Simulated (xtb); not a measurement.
# GFN0-xTB run of Si2NH7O (SMILES N[SiH2]O[SiH3])

Aim: the vertical singlet–triplet gap of Si2NH7O at GFN0-xTB, from 2 runs. 

Program for the calculation: xtb 6.7.1.

7 further runs of the same task are left out: 7 set aside as unsound or not needed.

**1. The molecule**

The species is Si2NH7O (11 atoms), meant as a singlet with charge 0. SMILES: `N[SiH2]O[SiH3]`. The coordinates come from a PBE0-D4/def2-TZVP relaxation. This is one conformer, not always the lowest.

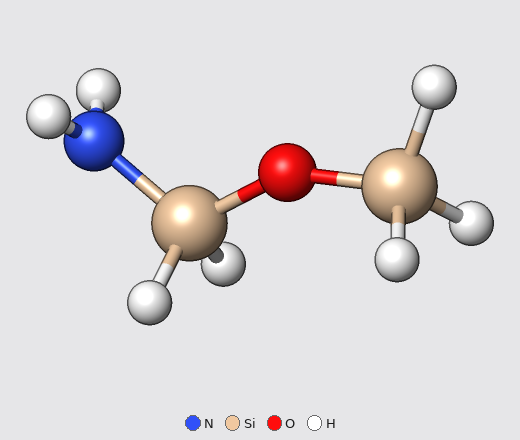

The structure, seen from a chosen angle (nitrogen blue, silicon light orange, oxygen red, hydrogen white).

**2. Energy and gradient at GFN0-xTB**

Contents of coord:

```
$coord angs
    -0.4598000     2.2952000    -0.2140000  N
    -0.8421000     0.6382000    -0.2579000  Si
     0.4105000    -0.3525000     0.1139000  O
     0.9704000    -1.8666000     0.3385000  Si
    -0.3521000     2.7837000     0.6594000  H
     0.0785000     2.7267000    -0.9471000  H
    -1.9157000     0.4006000     0.7381000  H
    -1.2764000     0.3164000    -1.6394000  H
     0.8358000    -2.6630000    -0.9103000  H
     2.4032000    -1.7885000     0.7169000  H
     0.2131000    -2.5471000     1.4227000  H
$end
```

On the command line:

```
$ xtb coord --grad --json --gfn0 --chrg 0 > run.log
```

Output:

```text
* xtb version 6.7.1
[...]
[WARNING] Please study the warnings concerning your input carefully
-1- prog_main_parseArguments: The use of '--gfn0' is discouraged, please use '--gfn 0' next time
########################################################################
[...]
          :  # basis functions                  42          :
[...]
          :  # electrons                        26          :
[...]
 Zeroth order Hamiltonian       ...        0 min,  0.000 sec (  9.197%)
[...]
         ::                     SUMMARY                     ::
         :::::::::::::::::::::::::::::::::::::::::::::::::::::
         :: total energy             -13.783274901874 Eh    ::
         :: gradient norm              0.037120463105 Eh/a0 ::
         :: HOMO-LUMO gap              5.653318785048 eV    ::
         ::.................................................::
         :: H0 energy                -13.699691899322 Eh    ::
         :: repulsion energy           0.135049544028 Eh    ::
         :: electrostat energy        -0.216047586573 Eh    ::
         :: -> Gsolv                   0.000000000000 Eh    ::
         ::    -> Gsasa                0.000000000000 Eh    ::
         ::    -> Gshift               0.000000000000 Eh    ::
         :: dispersion energy         -0.002584960007 Eh    ::
         :: short-range corr.         -0.000000000000 Eh    ::
         :: add. restraining           0.000000000000 Eh    ::
         :: total charge              -0.000000000000 e     ::
         :::::::::::::::::::::::::::::::::::::::::::::::::::::
[...]
        13        2.0000           -0.4397052             -11.9650 (HOMO)
        14                         -0.2319496              -6.3117 (LUMO)
[...]
     #   Z          covCN         q      C6AA      α(0)
     1   7 N        2.542    -1.331    71.420    12.650
     2  14 Si       3.489     0.828   129.692    21.293
     3   8 O        1.539    -0.659    26.533     6.962
     4  14 Si       3.578     0.612   134.659    21.534
     5   1 H        0.861     0.456     0.390     0.979
     6   1 H        0.861     0.456     0.390     0.979
     7   1 H        0.912    -0.061     4.382     3.274
     8   1 H        0.912    -0.061     4.373     3.271
     9   1 H        0.911    -0.085     5.061     3.519
    10   1 H        0.912    -0.069     4.601     3.355
    11   1 H        0.911    -0.085     5.063     3.520
[...]
     #   Z sym  total        # sym  WBO       # sym  WBO       # sym  WBO
 ---------------------------------------------------------------------------
     1   7 N    3.010 --     2 Si   1.059     5 H    0.956     6 H    0.956
     2  14 Si   4.017 --     3 O    1.080     1 N    1.059     8 H    0.888
                             7 H    0.888
     3   8 O    2.332 --     4 Si   1.177     2 Si   1.080
     4  14 Si   3.912 --     3 O    1.177    10 H    0.887     9 H    0.887
                            11 H    0.887
     5   1 H    0.973 --     1 N    0.956
     6   1 H    0.973 --     1 N    0.956
     7   1 H    0.914 --     2 Si   0.888
     8   1 H    0.914 --     2 Si   0.888
     9   1 H    0.906 --     4 Si   0.887
    10   1 H    0.907 --     4 Si   0.887
    11   1 H    0.906 --     4 Si   0.887
[...]
          | TOTAL ENERGY              -13.783274901874 Eh   |
          | GRADIENT NORM               0.037120463105 Eh/α |
          | HOMO-LUMO GAP               5.653318785048 eV   |
           -------------------------------------------------
[...]
```

Standard error:

```text
normal termination of xtb
```

Wall time 0.043 s (1 thread of Intel Xeon Platinum 8488C (Sapphire Rapids), shared host).

**3. The triplet, same level**

Contents of xtb.inp:

```
$chrg 0
$spin 2
$end
```

coord is that of step 2.

On the command line:

```
$ xtb coord --json --grad -I xtb.inp --gfn 0 > coord.out
```

Output:

```text
* xtb version 6.7.1
[...]
          :  # basis functions                  42          :
[...]
          :  # electrons                        26          :
[...]
 Zeroth order Hamiltonian       ...        0 min,  0.000 sec ( 10.087%)
[...]
         ::                     SUMMARY                     ::
         :::::::::::::::::::::::::::::::::::::::::::::::::::::
         :: total energy             -13.576373727627 Eh    ::
         :: gradient norm              0.064939511483 Eh/a0 ::
         :: HOMO-LUMO gap              0.182968782291 eV    ::
         ::.................................................::
         :: H0 energy                -13.492790725075 Eh    ::
         :: repulsion energy           0.135049544028 Eh    ::
         :: electrostat energy        -0.216047586573 Eh    ::
         :: -> Gsolv                   0.000000000000 Eh    ::
         ::    -> Gsasa                0.000000000000 Eh    ::
         ::    -> Gshift               0.000000000000 Eh    ::
         :: dispersion energy         -0.002584960007 Eh    ::
         :: short-range corr.         -0.000000000000 Eh    ::
         :: add. restraining           0.000000000000 Eh    ::
         :: total charge              -0.000000000000 e     ::
         :::::::::::::::::::::::::::::::::::::::::::::::::::::
[...]
        14        0.9717           -0.2319496              -6.3117 (HOMO)
        15        0.0282           -0.2252256              -6.1287 (LUMO)
[...]
     #   Z          covCN         q      C6AA      α(0)
     1   7 N        2.542    -1.331    71.420    12.650
     2  14 Si       3.489     0.828   129.692    21.293
     3   8 O        1.539    -0.659    26.533     6.962
     4  14 Si       3.578     0.612   134.659    21.534
     5   1 H        0.861     0.456     0.390     0.979
     6   1 H        0.861     0.456     0.390     0.979
     7   1 H        0.912    -0.061     4.382     3.274
     8   1 H        0.912    -0.061     4.373     3.271
     9   1 H        0.911    -0.085     5.061     3.519
    10   1 H        0.912    -0.069     4.601     3.355
    11   1 H        0.911    -0.085     5.063     3.520
[...]
     #   Z sym  total        # sym  WBO       # sym  WBO       # sym  WBO
 ---------------------------------------------------------------------------
     1   7 N    2.984 --     2 Si   1.016     5 H    0.953     6 H    0.953
     2  14 Si   4.118 --     1 N    1.016     3 O    0.975     7 H    0.858
                             8 H    0.858     4 Si   0.338
     3   8 O    2.139 --     4 Si   1.012     2 Si   0.975
     4  14 Si   3.997 --     3 O    1.012    10 H    0.876     9 H    0.856
                            11 H    0.855     2 Si   0.338
     5   1 H    0.990 --     1 N    0.953
     6   1 H    0.990 --     1 N    0.953
     7   1 H    0.908 --     2 Si   0.858
     8   1 H    0.908 --     2 Si   0.858
     9   1 H    0.897 --     4 Si   0.856
    10   1 H    0.898 --     4 Si   0.876
    11   1 H    0.896 --     4 Si   0.855
[...]
          | TOTAL ENERGY              -13.576373727627 Eh   |
          | GRADIENT NORM               0.064939511483 Eh/α |
          | HOMO-LUMO GAP               0.182968782291 eV   |
           -------------------------------------------------
[...]
```

Standard error:

```text
normal termination of xtb
```

It took 0.043 s on 1 thread of Intel Xeon Platinum 8488C (Sapphire Rapids), shared host.

**4. Outcome**

At GFN0-xTB:

| quantity | value |
| --- | --- |
| singlet: total energy | -13.78327 Eh |
| singlet: dipole moment | 1.84 D |
| singlet: HOMO energy | -11.96 eV |
| singlet: LUMO energy | -6.31 eV |
| singlet: HOMO–LUMO gap | 5.65 eV |
| singlet: dispersion energy | -6.79 kJ/mol |
| singlet: largest force on an atom | 1.468 eV/Å |
| singlet: mean polarisability (D4 model) | 81.3 bohr³ |
| triplet: total energy | -13.57637 Eh |
| triplet: dipole moment | 3.29 D |
| triplet: HOMO energy (partly filled) | -6.31 eV |
| triplet: LUMO energy | -6.13 eV |
| triplet: dispersion energy | -6.79 kJ/mol |
| triplet: largest force on an atom | 2.105 eV/Å |
| triplet: mean polarisability (D4 model) | 81.3 bohr³ |
| vertical energy of the triplet above the singlet | 5.630 eV |

The method runs without spin polarisation, so open shells lack the exchange term that lowers high spin: such gaps come out too high and can have the wrong sign. The largest force (singlet) is 1.47 eV/Å: the shape isn't a stationary point for this species at this level. At this shape the triplet lies 5.63 eV (543 kJ/mol) above the singlet.
